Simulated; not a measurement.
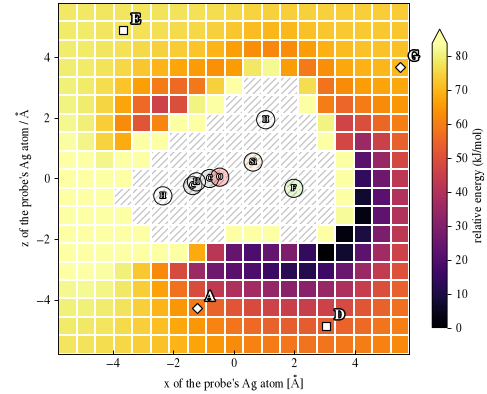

C₂H₃FOSi (SMILES F[SiH]1C=CO1) with the probe Ag+. The probe is moved over the plane through the molecule's long axis and the normal of its main plane. The first coordinate is: x of the probe's Ag atom; the second: z of the probe's Ag atom. Nothing is relaxed (molecule and probe rigid). The grid has 19 × 19 points. At 71 points there is no value (left out of the scan, as a rule where atoms come close). Points are written as (first, second). Energies are in kJ/mol, from the lowest grid point. Method: RHF/def2-SVP.

Drawn: one coloured cell a grid point, labelled circles for the molecule's atoms, projected on the plane, one colour for all values above the top of the scale, hatched blanks where no value was computed, lettered points.

**Is E the lowest point of the computed grid?**

No. E lies 78 kJ/mol above the lowest grid point, which is at (3.05 Å, −2.44 Å) [nearest 1 F at 2.37 Å].

**Rank the lettered points by energy, lowest first.**

D (53 kJ/mol), A (59 kJ/mol), G (70 kJ/mol), E (78 kJ/mol).

Run time: the run behind this (9 atoms in its input) took 15 min on one thread of Arm Neoverse V2. Command: `dft run input.yaml --threads 1 --pin off --max-ram 2560MiB --backend cpu --events-out ev --progress --plain --runs-dir out`. The host was shared with other jobs. The program was a development build.
